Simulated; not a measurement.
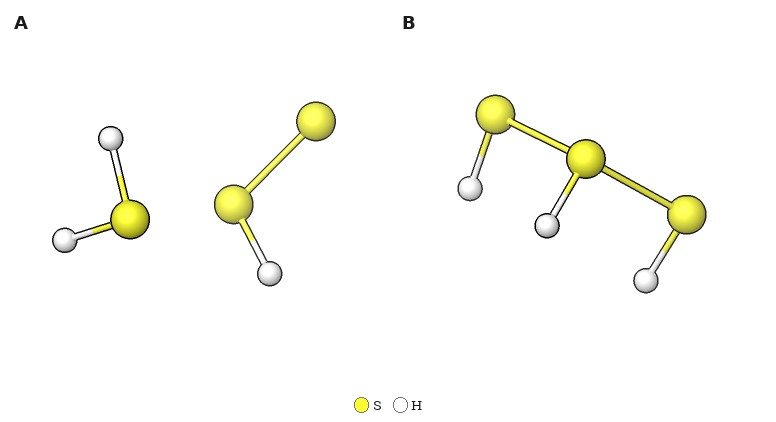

2 stationary structures of one formula. Charge +1, singlet. Geometries: PBE-D4/def2-SVP. Electronic energies: PBE-D4/def2-SVP, without zero-point energy. No frequency run is at hand to confirm each as a minimum.

Question: Rank them by energy, lowest first.

Answer: B is lowest (Cs); A lies 0.188 eV above it (C1).

Time and hardware: of two timed runs behind this (inputs of 6 atoms), the shorter needed 8 s of wall time and the longer 31 s, on 2 threads of Arm Neoverse V2. The hosts were shared with other jobs. The program was a development build.
